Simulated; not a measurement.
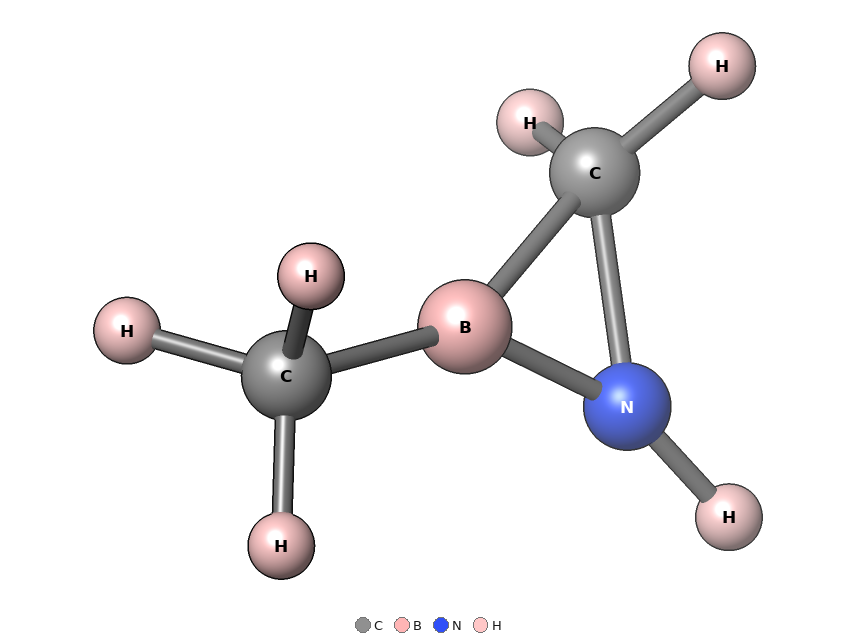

Atoms fade into the background with distance from the viewer. Computed geometry: PBE0-D4/def2-TZVP optimisation.

Q: Which symmetry elements does this geometry have?

A: It has 1 mirror plane, so the point group is Cs. The group has 2 operations. The geometry is achiral, and symmetry allows a dipole moment.

The PBE0-D4/def2-TZVP relaxation behind this (10 atoms in its input) took 21 s on 2 threads of Arm Neoverse V1. The host was shared, and the program was a development build.
